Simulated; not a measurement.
# H started in the second kind of void in perovskite KNbO3, 41 atoms, charge 0, part 2 of 2

unnamed code, PAW. The steps go on from the part before.

## Step 3: HSE06 on the final geometry

Contents of in.yaml:

```yaml
crystal:
  lattice:
    - [7.972960, 0.000000, 0.000000]
    - [0.000000, 7.972960, 0.000000]
    - [0.000000, 0.000000, 7.972960]
  atoms:
    - { symbol: K, position: [0.997832, 0.995917, 0.000517] }
    - { symbol: K, position: [0.996568, 0.996122, 0.493026] }
    - { symbol: K, position: [0.999233, 0.496404, 0.002256] }
    - { symbol: K, position: [0.997842, 0.496852, 0.494120] }
    - { symbol: K, position: [0.497217, 0.995515, 0.996077] }
    - { symbol: K, position: [0.495719, 0.013340, 0.487091], spin: 0.143 }
    - { symbol: K, position: [0.498002, 0.498343, 0.997533] }
    - { symbol: K, position: [0.496975, 0.484012, 0.490594], spin: 0.143 }
    - { symbol: Nb, position: [0.241280, 0.243252, 0.238275] }
    - { symbol: Nb, position: [0.240405, 0.241159, 0.739843] }
    - { symbol: Nb, position: [0.247295, 0.742615, 0.248320] }
    - { symbol: Nb, position: [0.240267, 0.741114, 0.748234] }
    - { symbol: Nb, position: [0.742650, 0.243163, 0.237950] }
    - { symbol: Nb, position: [0.741651, 0.240893, 0.739739] }
    - { symbol: Nb, position: [0.745459, 0.742645, 0.252371] }
    - { symbol: Nb, position: [0.763612, 0.740560, 0.755559] }
    - { symbol: O, position: [0.252609, 0.253849, 0.000349] }
    - { symbol: O, position: [0.252314, 0.253206, 0.501126] }
    - { symbol: O, position: [0.253811, 0.752760, 0.997826] }
    - { symbol: O, position: [0.251409, 0.753858, 0.500826], spin: 0.143 }
    - { symbol: O, position: [0.753637, 0.253131, 0.000528] }
    - { symbol: O, position: [0.752804, 0.253002, 0.501340] }
    - { symbol: O, position: [0.745078, 0.752906, 0.998842] }
    - { symbol: O, position: [0.743309, 0.753364, 0.502844], spin: 0.143 }
    - { symbol: O, position: [0.002453, 0.253886, 0.250516] }
    - { symbol: O, position: [0.002871, 0.252970, 0.751303] }
    - { symbol: O, position: [0.000405, 0.752626, 0.248858] }
    - { symbol: O, position: [0.001240, 0.755318, 0.749498] }
    - { symbol: O, position: [0.502786, 0.253168, 0.249255] }
    - { symbol: O, position: [0.503016, 0.253561, 0.750987] }
    - { symbol: O, position: [0.500344, 0.754486, 0.251208], spin: 0.143 }
    - { symbol: O, position: [0.501971, 0.755595, 0.730124], spin: 0.143 }
    - { symbol: O, position: [0.251515, 0.004856, 0.249975] }
    - { symbol: O, position: [0.252223, 0.003175, 0.750886] }
    - { symbol: O, position: [0.252839, 0.502511, 0.251212] }
    - { symbol: O, position: [0.251334, 0.503705, 0.751349] }
    - { symbol: O, position: [0.752340, 0.004482, 0.250618] }
    - { symbol: O, position: [0.753745, 0.003080, 0.752220] }
    - { symbol: O, position: [0.751883, 0.502633, 0.251291] }
    - { symbol: O, position: [0.755553, 0.503046, 0.753598] }
    - { symbol: H, position: [0.515591, 0.753212, 0.607320], spin: 0.143 }
  symmetry: { detect: false }
kpoints:
  mp_grid: { grid: [1, 1, 1], shift: [0.25, 0.25, 0.25] }
hamiltonian:
  xc: hse06
magnetization:
  spin_polarized: true
scf:
  occupations: { method: fermi_dirac, width: 0.01 }
output:
  forces: true
  eigenvalues: true
  populations: true
  eigenstates: { kpoints: [[0.25, 0.25, 0.25]], e_range: [-6.0, 6.0], localisation: true }
```

Launch:

```sh
> dft run in.yaml --threads 8 --pin off --max-ram 13300MiB --runs-dir r --events-out ev --progress --plain
```

The log of the run:

```text
Pseudopotentials: kind: paw
Functional definition: HSE06
  parameter a = 0.25
  parameter omega = 0.11/bohr
  exchange = pbe_x - a*pbe_x_sr(omega) + a*exact_x_sr(omega)
  correlation = pbe_c
Crystal: 41 atoms, lattice volume = 506.826 Å³
Basis set: ecut = 420 eV, 9843 PW (Γ), exchange–correlation on 108×108×108 points (8 copies of the dense FFT grid, shifted against one another)
Bands: 203, of which v1, the nominal top of the filled ones, is band 161 counted from 1 (160 counted from 0)
Symmetry: 1 space group operations
k-points: 1
Non-local potential: K, projectors of the file, l = 0: 3, l = 1: 2, l = 2: 2
Non-local potential: Nb, projectors of the file, l = 0: 3, l = 1: 2, l = 2: 2, l = 3: 1
Non-local potential: O, projectors of the file, l = 0: 2, l = 1: 2, l = 2: 1
Non-local potential: H, projectors of the file, l = 0: 2, l = 1: 1
PAW form: soft (Blöchl's): semilocal exchange-correlation on the pseudo side does not see the compensation charge
PAW frozen core: K, regenerated for the run's functional, and the local potential with it (the file was generated under x = pbe(κ = 0.804, μ = 0.2195149727645171), c = pbe(β = 0.06672455060314922))
PAW frozen core: Nb, regenerated for the run's functional, and the local potential with it (the file was generated under x = pbe(κ = 0.804, μ = 0.2195149727645171), c = pbe(β = 0.06672455060314922))
PAW frozen core: O, regenerated for the run's functional, and the local potential with it (the file was generated under x = pbe(κ = 0.804, μ = 0.2195149727645171), c = pbe(β = 0.06672455060314922))
PAW one-centre angular grid: K, 110 points (default); XC on 64 Gauss nodes
PAW one-centre angular grid: Nb, 590 points (default); XC on 64 Gauss nodes
PAW one-centre angular grid: O, 110 points (default); XC on 96 Gauss nodes
PAW one-centre angular grid: H, 110 points (default); XC on 64 Gauss nodes
Initial density: superposition of atomic densities (chi_scale 0.1, normalization cell, long waves kept (reshape's long-wave potential 0.05 eV rms))
Starting moments: Σ|m| = 1.001 μB on 7 of 41 sites
Initial wavefunctions: pseudopotential atomic-orbital guess
Functional: x = pbe(κ = 0.804, μ = 0.2195149727645171), c = pbe(β = 0.06672455060314922), warm-up for x = pbe(κ = 0.804, μ = 0.2195149727645171) + 0.25 (exact − pbe) at short range (hse, ω = 0.20786987370883472 Å⁻¹), c = pbe(β = 0.06672455060314922); HSE06 as pw.x's `hse` composes it (authors' and Libxc's form: `xc: wpbeh`)
iter 1 solved again at ethr=1.24e-2 eV; its pass at ethr=1.00e-1 eV (dr2=3.97e1 eV) is discarded
SCF iter   1: F=—  HF=-62405.878357 eV  |F-HF|=—  |Δ(HF+E_count)|=         —  Δρ=3.99e-2 (↑3.75e-2 ↓3.99e-2)  dr2=4.03e1  dr2_m=8.86e-2  M=0.372 μB ∫|m|=0.421 μB  β_m=0.30  ethr=1.24e-2  ⟨swp⟩=9.0  Hψ=2085  notcnv=0
preconditioner: auto → Kerker (q_TF=auto, 2.528 Å⁻¹)  [metal: Δε(μ)=0.015 eV  Ē_g=13.967 eV  σ=0.010 eV  W_gap=0.36  n_scr=146 (ndim 8)  ℏωp=25.6 eV  f_vac=0.000  D(μ)=47.40/eV (n_scr^D=618)]
spin=Collinear: Kerker preconditioning applied to the charge; magnetization (m = ρ↑ − ρ↓) channel mixes plain (no charge-response kernel on spin).
SCF iter   2: F=—  HF=-62399.983080 eV  |F-HF|=—  |Δ(HF+E_count)|=    5.90e0  Δρ=2.74e-2 (↑2.54e-2 ↓2.74e-2)  dr2=1.83e1  dr2_m=6.20e-2  M=0.714 μB ∫|m|=0.749 μB  β_m=0.30  ethr=1.24e-2  ⟨swp⟩=5.5  Hψ=841  notcnv=0  defer=4
preconditioner: auto → none  [insulator: Δε(μ)=0.036 eV  Ē_g=13.541 eV  σ=0.010 eV  W_gap=0.71  n_scr=146 (ndim 8)  ℏωp=25.6 eV  f_vac=0.000  D(μ)=24.69/eV (n_scr^D=250)]
iter 3 solved again at ethr=4.42e-4 eV; its pass at ethr=5.71e-3 eV (dr2=1.42e0 eV) is discarded
SCF iter   3: F=—  HF=-62395.016604 eV  |F-HF|=—  |Δ(HF+E_count)|=    4.97e0  Δρ=1.08e-2 (↑1.06e-2 ↓1.08e-2)  dr2=1.45e0  dr2_m=5.32e-2  M=0.957 μB ∫|m|=0.991 μB  β_m=0.30  ethr=4.42e-4  ⟨swp⟩=5.0  Hψ=1936  notcnv=0  defer=2
SCF iter   4: F=—  HF=-62394.847260 eV  |F-HF|=—  |Δ(HF+E_count)|=   1.69e-1  Δρ=6.10e-3 (↑6.10e-3 ↓5.82e-3)  dr2=5.04e-1  dr2_m=4.13e-2  M=0.999 μB ∫|m|=1.062 μB  β_m=0.30  ethr=4.42e-4  ⟨swp⟩=8.0  Hψ=1150  notcnv=0
SCF iter   5: F=—  HF=-62394.848756 eV  |F-HF|=—  |Δ(HF+E_count)|=   1.50e-3  Δρ=3.97e-3 (↑3.97e-3 ↓3.83e-3)  dr2=1.37e-1  dr2_m=2.09e-2  M=1.000 μB ∫|m|=1.065 μB  β_m=0.30  ethr=1.57e-4  ⟨swp⟩=7.0  Hψ=966  notcnv=0  defer=4
SCF iter   6: F=—  HF=-62394.893063 eV  |F-HF|=—  |Δ(HF+E_count)|=   4.43e-2  Δρ=2.54e-3 (↑2.54e-3 ↓2.04e-3)  dr2=4.57e-2  dr2_m=1.26e-2  M=1.000 μB ∫|m|=1.087 μB  β_m=0.30  ethr=4.27e-5  ⟨swp⟩=7.0  Hψ=1026  notcnv=0  defer=4
SCF iter   7: F=—  HF=-62394.896677 eV  |F-HF|=—  |Δ(HF+E_count)|=   3.61e-3  Δρ=1.54e-3 (↑1.54e-3 ↓1.24e-3)  dr2=3.90e-3  dr2_m=7.64e-3  M=1.000 μB ∫|m|=1.100 μB  β_m=0.30  ethr=1.42e-5  ⟨swp⟩=8.0  Hψ=959  notcnv=0  defer=3
Mixer restart at iter 7: flushing history
spin-set hold released at iteration 7 (site moments contracting): the magnetisation degrees of freedom join the quasi-Newton model from the next iteration; the mixer history was flushed
[... 7 lines left out ...]
SCF 1 stopped early in 14 iterations: F = -62394.907654 eV  dr2 = 3.46e-6
Initial density: handed on by an earlier stage of this run
Starting moments: Σ|m| = 1.001 μB on 7 of 41 sites; this step starts from the density that it was given
Initial wavefunctions: those handed on with the density
Functional: x = pbe(κ = 0.804, μ = 0.2195149727645171) + 0.25 (exact − pbe) at short range (hse, ω = 0.20786987370883472 Å⁻¹), c = pbe(β = 0.06672455060314922); HSE06 as pw.x's `hse` composes it (authors' and Libxc's form: `xc: wpbeh`)
Exchange kernel: α = 0.2500, screened, ω = 0.2079 Å⁻¹, Wigner–Seitz truncation, v(0) = 776.4164 eV·Å³, q-mesh 1×1×1, nearest image of the exchange supercell L = 7.97 Å, pair-density grid 40×40×40, without the augmentation charges, whose exchange is taken in its separable form (sized by the pseudopotential files, 54×54×54 at the most)
Frozen-core exchange: fock
[... 1 line left out ...]
preconditioner: auto → none  [insulator: Δε(μ)=0.940 eV  Ē_g=15.248 eV  σ=0.010 eV  W_gap=1.00  n_scr=146 (ndim 8)  ℏωp=25.6 eV  f_vac=0.014  D(μ)=0.00/eV (n_scr^D=0)]
[... 1 line left out ...]
[... from here the SCF cycle lines were not kept, up to the last twenty ...]
[... 4 lines left out ...]
SCF 2 stopped early in 8 iterations: F = -62414.146094 eV  dr2 = 5.47e-5
  Residual-converged pass: ⟨swp⟩=3.0  Hψ=1025  notcnv=0  max |occ|·‖R‖ = 4.8e-6 eV (tolerance 6.7e-6 eV)  dr2=5.47e-5  dr2_m=1.28e-5  dr2_onsite=5.08e-6  max |Δocc| = 0.0e0
hybrid outer 1: dexx = +1.800e-1 eV, tail = 2.35e-4 eV
SCF iter   1: F=—  HF=-62414.144683 eV  |F-HF|=—  |Δ(HF+E_count)|=         —  Δρ=6.10e-5 (↑5.69e-5 ↓6.10e-5)  dr2=5.02e-5  dr2_m=1.31e-6  M=1.000 μB ∫|m|=1.303 μB  β_m=0.30  ethr=3.66e-7  ⟨swp⟩=7.0  Hψ=949  notcnv=0
preconditioner: auto → none  [insulator: Δε(μ)=1.006 eV  Ē_g=14.953 eV  σ=0.010 eV  W_gap=1.00  n_scr=146 (ndim 8)  ℏωp=25.6 eV  f_vac=0.016  D(μ)=0.00/eV (n_scr^D=0)]
SCF iter   2: F=—  HF=-62414.144676 eV  |F-HF|=—  |Δ(HF+E_count)|=   6.56e-6  Δρ=3.31e-5 (↑3.31e-5 ↓2.87e-5)  dr2=8.13e-6  dr2_m=1.56e-6  M=1.000 μB ∫|m|=1.303 μB  β_m=0.36  ethr=1.49e-8  ⟨swp⟩=4.0  Hψ=850  notcnv=0
SCF iter   3: F=—  HF=-62414.144679 eV  |F-HF|=—  |Δ(HF+E_count)|=   2.88e-6  Δρ=2.67e-5 (↑2.67e-5 ↓1.40e-5)  dr2=2.88e-6  dr2_m=1.24e-6  M=1.000 μB ∫|m|=1.304 μB  β_m=0.52  ethr=2.26e-9  ⟨swp⟩=5.0  Hψ=983  notcnv=0
SCF iter   4: F=—  HF=-62414.144681 eV  |F-HF|=—  |Δ(HF+E_count)|=   1.81e-6  Δρ=1.85e-5 (↑1.85e-5 ↓1.30e-5)  dr2=3.05e-6  dr2_m=5.25e-7  M=1.000 μB ∫|m|=1.304 μB  β_m=0.53  ethr=8.11e-10  ⟨swp⟩=5.0  Hψ=966  notcnv=0
SCF iter   5: F=—  HF=-62414.144681 eV  |F-HF|=—  |Δ(HF+E_count)|=   2.42e-7  Δρ=1.05e-5 (↑1.05e-5 ↓6.93e-6)  dr2=5.65e-7  dr2_m=2.05e-7  M=1.000 μB ∫|m|=1.304 μB  β_m=0.54  ethr=8.11e-10  ⟨swp⟩=5.0  Hψ=875  notcnv=0
SCF iter   6: F=—  HF=-62414.144682 eV  |F-HF|=—  |Δ(HF+E_count)|=   3.73e-7  Δρ=5.61e-6 (↑5.61e-6 ↓3.69e-6)  dr2=3.61e-7  dr2_m=3.81e-8  M=1.000 μB ∫|m|=1.304 μB  β_m=0.50  ethr=1.57e-10  ⟨swp⟩=6.0  Hψ=1052  notcnv=0
SCF iter   7: F=—  HF=-62414.144682 eV  |F-HF|=—  |Δ(HF+E_count)|=   1.28e-8  Δρ=2.07e-6 (↑2.07e-6 ↓1.50e-6)  dr2=3.98e-8  dr2_m=6.02e-9  M=1.000 μB ∫|m|=1.304 μB  β_m=0.54  ethr=1.08e-10  ⟨swp⟩=6.5  Hψ=856  notcnv=0  defer=2
SCF iter   8: F=—  HF=-62414.144682 eV  |F-HF|=—  |Δ(HF+E_count)|=   5.37e-9  Δρ=9.63e-7 (↑9.63e-7 ↓7.80e-7)  dr2=1.21e-8  dr2_m=1.17e-9  M=1.000 μB ∫|m|=1.304 μB  β_m=0.53  ethr=1.18e-11  ⟨swp⟩=6.0  Hψ=986  notcnv=0  defer=4
SCF iter   9: F=—  HF=-62414.144682 eV  |F-HF|=—  |Δ(HF+E_count)|=   1.14e-9  Δρ=5.68e-7 (↑5.68e-7 ↓4.14e-7)  dr2=5.16e-9  dr2_m=3.07e-10  M=1.000 μB ∫|m|=1.304 μB  β_m=0.53  ethr=4.36e-12 (applied; sched 3.58e-12)  ⟨swp⟩=5.0  Hψ=777  notcnv=0  defer=6
SCF iter  10: F=-62414.144682 eV  HF=-62414.144682 eV  |F-HF|=2.04e-10  |Δ(HF+E_count)|=  4.29e-10  Δρ=1.99e-7 (↑1.99e-7 ↓1.50e-7)  dr2=3.57e-10  dr2_m=7.41e-11  M=1.000 μB ∫|m|=1.304 μB  ethr=4.31e-12 (applied; sched 1.57e-12)  ⟨swp⟩=6.0  Hψ=766  notcnv=0  defer=4
SCF 3 converged in 10 iterations: F = -62414.144682 eV  dr2 = 3.57e-10
  Residual-converged pass: ⟨swp⟩=3.0  Hψ=918  notcnv=0  max |occ|·‖R‖ = 2.3e-7 eV (tolerance 2.7e-7 eV)  dr2=3.56e-10  dr2_m=7.59e-11  dr2_onsite=3.09e-11  max |Δocc| = 0.0e0
hybrid outer 2: dexx = +2.777e-5 eV, tail = 1.97e-8 eV, Δε = 4.76e-3 eV (about 6.38e-5 eV left of the loop's levels), ΔF = 5.23e-3 eV/Å (tail 2.38e-4)
WARN: the filled states extend beyond the cell (their overlap across the Brillouin zone is 0.126, against 0 in a metal and nearly 1 for localised states). With one k-point a hybrid's gap, moments and forces can then be wrong. Use a denser k-mesh, or a larger cell for a defect
NSCF: frozen V_eff on 1 k-points
this state was not tested for a lower state beside it, because the functional holds exact exchange (a hybrid, or Hartree-Fock), whose exchange loop this test does not read (fock_operator); the stability check (scf.self_checks: high) cannot read this state: a pseudopotential is PAW: the check reads norm-conserving sets alone
hybrid SCF converged: 2 outer / 18 inner (+14 warm-up), last move |dexx| = 2.78e-5 eV, tail = 1.97e-8 eV
Magnetization: 1.0000 μB (161.0000 up, 160.0000 down)
Absolute magnetization: 1.3068 μB (∫|ρ↑−ρ↓|, with the PAW one-centre terms)
Spin contamination: 0.0099 ħ² per cell (⟨S²⟩ above its minimum at these occupations)
Per-site moments (μB) at R_I (Å): [(0.000733057672295649, 1.1434139535821162), (0.0005505909117279809, 1.1320456553796947), (0.0008974494270644919, 1.1369238263388124), (0.0007862201086040393, 1.1316528990839232), (0.0003925040344276915, 1.1306148024739253), (0.00031762835618923807, 0.9447434696052645), (0.0006350363621482133, 1.1393037742951369), (0.00026167024132174664, 0.9669439611628727), (0.0 [...]
Free energy (F): -62414.144682 eV
Harris-Foulkes:  -62414.144682 eV  (|F-HF|=2.04e-10)
Internal energy: -62414.144682 eV  (E = F + TS)
E sigma→0 (E₀):  -62414.144682 eV
Fermi energy:    11.140182 eV
--- Per-component energies (eV) ---
  E_band       = -2353.399028
  E_kinetic    = 9458.843694
  E_local      = -18902.453803  (includes V_loc(G=0)·N_el)
  E_nonlocal   = 2124.488916
  E_hartree    = 6422.716105
  E_xc         = -3433.237619
  E_vxc        = -4227.399737  (∫ρ·V_xc dr)
  E_exx        = -952.781759  (= α·E_x^exact, valence–valence)
  E_paw        = -34541.960508  (= ΣΔE_a)
  E_vpaw       = -1746.805699  (= ΣTr[D̂ρ^β])
  E_aug_tail   = 0.057286  (compensation charges beyond the density's cutoff)
  E_ewald      = -22584.707558
  E_core_change = -5.109431  (= ΣΔE_core)
  E_smearing   = -0.000000  (= −TS)
  E_closure    = -0.000005  (closes the sum)
  Σ components = -62414.144682   (vs F -62414.144682, Δ=-7.28e-12)
--- Forces (eV/Å), atoms counted from 1 ---
  atom   1  K      0.01527625    -0.00478552     0.00600548
  atom   2  K      0.01263189    -0.00584435     0.00781136
  atom   3  K      0.00759125     0.03121124    -0.00762549
  atom   4  K      0.00696651     0.02386724     0.00286823
  atom   5  K     -0.00164761    -0.00499079     0.01037852
  atom   6  K      0.00401164    -0.02598883     0.00844463
  atom   7  K     -0.00518852     0.02412733    -0.00089799
  atom   8  K      0.00232074     0.03630562     0.00707499
  atom   9  Nb    -0.15960736    -0.14480356    -0.17049646
  atom  10  Nb    -0.20153481    -0.16777549    -0.13590939
  atom  11  Nb    -0.03971856    -0.14613108    -0.00468722
  atom  12  Nb    -0.23713949    -0.17843976    -0.03382570
  atom  13  Nb    -0.12568734    -0.15750168    -0.19337153
  atom  14  Nb    -0.14644634    -0.18618783    -0.15104694
  atom  15  Nb    -0.05520515    -0.14671748     0.00296857
  atom  16  Nb     0.25329834    -0.18148382     0.01501136
  atom  17  O     -0.03585283    -0.04597139     0.22610148
  atom  18  O     -0.03531667    -0.04561921     0.23020748
  atom  19  O     -0.01313660    -0.01688648     0.12486980
  atom  20  O     -0.00085888    -0.03239550    -0.10271767
  atom  21  O     -0.04057505    -0.03330512     0.24977952
  atom  22  O     -0.03979994    -0.03797029     0.25422459
  atom  23  O      0.04697313    -0.02798869     0.01473534
  atom  24  O      0.04906198    -0.03529123    -0.12198147
  atom  25  O      0.20138941    -0.03845189    -0.03437651
  atom  26  O      0.24138571    -0.03768985    -0.03553034
  atom  27  O      0.03125442    -0.02362303     0.00964473
  atom  28  O     -0.08905318    -0.05503533     0.07065857
  atom  29  O      0.21712524    -0.03594470    -0.03809750
  atom  30  O      0.25833084    -0.03880401    -0.04014204
  atom  31  O      0.09783093    -0.03280743     0.01527650
  atom  32  O      0.13558277    -0.04349782    -0.77949795
  atom  33  O     -0.02906284     0.30062529    -0.03467046
  atom  34  O     -0.01917703     0.33151731    -0.03910049
  atom  35  O     -0.02832561     0.10686207    -0.02648852
  atom  36  O     -0.00965605     0.13285715    -0.03634323
  atom  37  O     -0.03595107     0.29725983    -0.03367505
  atom  38  O     -0.04848064     0.32156368    -0.03671047
  atom  39  O     -0.03210740     0.11729191    -0.01689896
  atom  40  O     -0.02776166     0.17770479    -0.02933283
  atom  41  H     -0.12365734     0.03074490     0.84732392
  max |Σ_I F_I| component: 8.31e-5 eV/Å
--- Band table (eV) ---
  k-point 0 ↑: bands = [... 148 lower levels ..., "6.3972", "6.4193", "6.4384", "6.4622", "6.5569", "6.6005", "6.9890", "7.1293", "7.1660", "7.2584", "7.2910", "7.3435", "10.6369", "11.6436", "11.6958", "11.7048", "11.7528", "11.7802", "12.5600", "12.9031", "13.0452", "13.1352", "13.1688", "13.2355", ... 31 higher levels ...]
[... 1 line left out ...]
--- Löwdin populations: 41 sites ---
  site symbol       q [e]    m [muB]
     0      K      8.1840     0.0005
     1      K      8.1861     0.0006
     2      K      8.1846     0.0009
     3      K      8.1850     0.0006
     4      K      8.1864     0.0009
     5      K      8.1817     0.0007
     6      K      8.1864     0.0010
     7      K      8.1811     0.0010
     8     Nb     11.3486     0.0016
     9     Nb     11.3441     0.0038
    10     Nb     11.3966     0.2259
    11     Nb     11.4314     0.3391
    12     Nb     11.3482     0.0036
    13     Nb     11.3444     0.0046
    14     Nb     11.3969     0.2334
    15     Nb     11.4247     0.2972
    16      O      6.7469    -0.0003
    17      O      6.7649    -0.0004
    18      O      6.7767    -0.0037
    19      O      6.7781    -0.0158
    20      O      6.7434    -0.0003
    21      O      6.7617    -0.0004
    22      O      6.7541    -0.0239
    23      O      6.7989     0.0013
    24      O      6.7540    -0.0003
    25      O      6.7440    -0.0004
    26      O      6.7745    -0.0206
    27      O      6.6582    -0.0393
    28      O      6.7709    -0.0003
    29      O      6.7584    -0.0005
    30      O      6.7654     0.0033
    31      O      6.7335    -0.0020
    32      O      6.7549    -0.0023
    33      O      6.7510    -0.0038
    34      O      6.7590    -0.0063
    35      O      6.7508    -0.0103
    36      O      6.7551    -0.0029
    37      O      6.7521    -0.0033
    38      O      6.7578    -0.0067
    39      O      6.7475    -0.0090
    40      H      0.6441     0.0078
  spilling = 0.005402 (of n_electrons = 321.000000)
```

Wall time 2.2 min (8 threads of Intel Xeon Platinum 8488C, shared host); peak memory 2.4 GiB.

The program warns that the k points sampled are too few to trust the gap.

Top filled level 10.637 eV, lowest empty level 11.644 eV: 1.01 eV apart at the single k point (¼, ¼, ¼).

Frontier states and how far they spread:

```csv
level (eV),spin,filling,atoms sharing it,main element,its share,largest atom
0.00,up,1.00,8.1,Nb,0.67,Nb12 (0.21)
1.01,up,0.00,11.2,Nb,0.65,Nb16 (0.15)
1.06,down,0.00,10.9,Nb,0.65,Nb14 (0.15)
1.06,up,0.00,15.6,Nb,0.65,Nb14 (0.12)
1.07,up,0.00,10.3,Nb,0.65,Nb13 (0.15)
1.08,down,0.00,14.1,Nb,0.65,Nb14 (0.14)
1.12,up,0.00,11.1,Nb,0.66,Nb13 (0.15)
1.12,down,0.00,15.7,Nb,0.65,Nb14 (0.12)
```

On these atoms HSE06 leaves forces up to 0.86 eV/Å (on H41), as they were relaxed at another level of theory (and may have been on other k points).

Where the spin sits (Löwdin, μB): Nb12 +0.34, Nb16 +0.30, Nb15 +0.23, Nb11 +0.23, O28 -0.04, O23 -0.02.

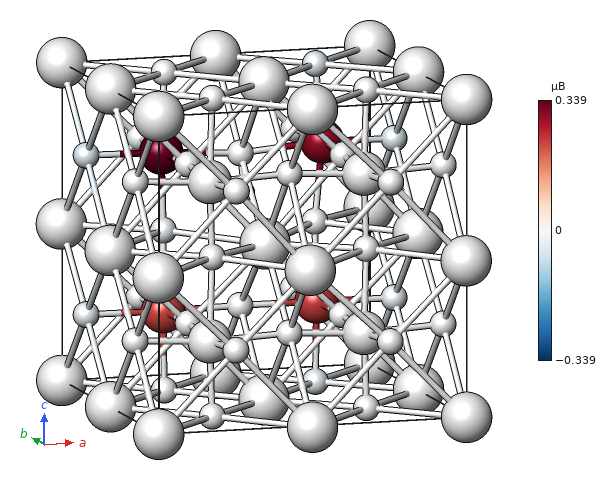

The cell with each atom coloured by its Löwdin moment.

## Step 4: Results

What follows sums up all 2 parts.

```
             level                     time  top filled to lowest empty (eV)  moment (μB)
PBEsol, relaxation  2.1 min (8 CPU threads)                             0.24         1.00
             HSE06  2.2 min (8 CPU threads)                             1.01         1.00
```

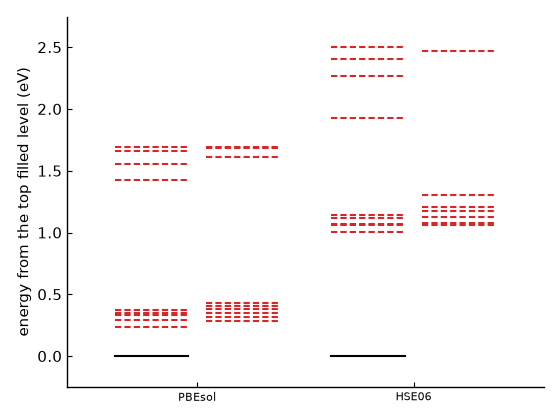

Levels near the gap by PBEsol, HSE06: filled black, empty red and dashed, spin up left and down right.

```
            quantity                              value
          relaxation  21 recorded steps, 2.78 eV gained
       largest shift                       0.85 Å (H41)
largest local moment                     +0.34 μB on Nb
```

**What this shows.** Relaxation gains 2.78 eV, with shifts up to 0.85 Å (H41). At the same k points, PBEsol gives a spacing 0.77 eV smaller than the 1.01 eV of HSE06. In a defect cell this spacing can involve defect levels, so it need not be the gap.
